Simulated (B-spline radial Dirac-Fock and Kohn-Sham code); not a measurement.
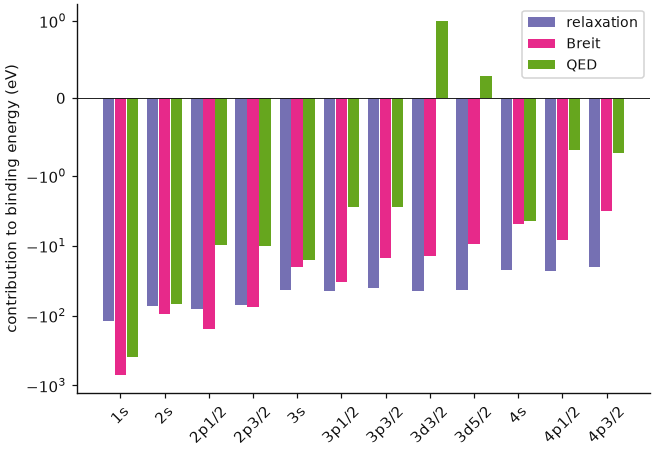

Bars give the relaxation, Breit and QED contributions (eV) to the binding energies of the deepest subshells, counted from the Koopmans value, on an axis that is logarithmic beyond ±1 eV. It refers to Lr⁺, configuration [Rn] 5f14 7s2. Method: Dirac–Fock ΔSCF (average of configuration, Fermi nucleus, Breit and QED terms, no correlation) (computed with a B-spline radial atomic code).

Which correction is largest for 1s?

Breit, −719 eV.
